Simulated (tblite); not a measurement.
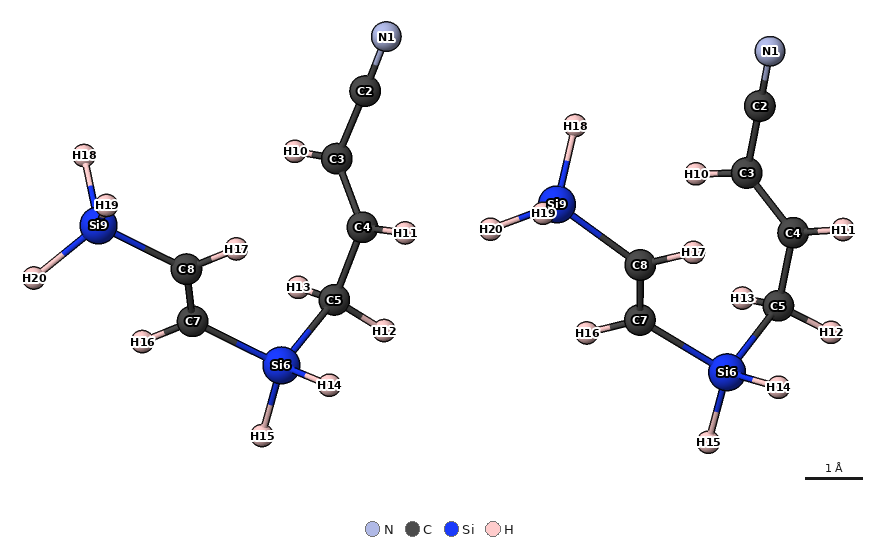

Two geometries of C$_{6}$H$_{11}$NSi$_{2}$, drawn at one scale. One is the start of a relaxation, the other its converged end. Style: ball-and-stick. Shown at a tilt.

Level of theory: GFN2-xTB geometry optimisation, gas phase (tblite). 

Which of the two is the end point?

Answer. The right one is the relaxed one. The energy falls by 5.56 kcal/mol in 176 geometry steps. H20 moves most after the best rigid fit: 1.20 Å. By element the largest moves are H 1.20 Å, N 1.10 Å, C 0.89 Å, Si 0.54 Å. Among the contacts that change: C5–Si6 1.883 → 1.935 Å, C8–Si9 1.833 → 1.884 Å, C4–C5 1.519 → 1.470 Å, C2–C3 1.434 → 1.403 Å. Bond angles that change, for instance: C4–C5–Si6 114.8° → 109.1°, C5–Si6–C7 111.2° → 106.0°, Si6–C7–H16 112.9° → 118.0°. Among other motions, groups turn about C8–Si9 by about 30°.

Run time: the GFN2-xTB geometry optimisation behind this (20 atoms in its input) took 1.7 s (wall time) on one thread of Arm Neoverse V1, with a peak memory of 0.18 GiB. The host was shared with other jobs, which can slow a run.
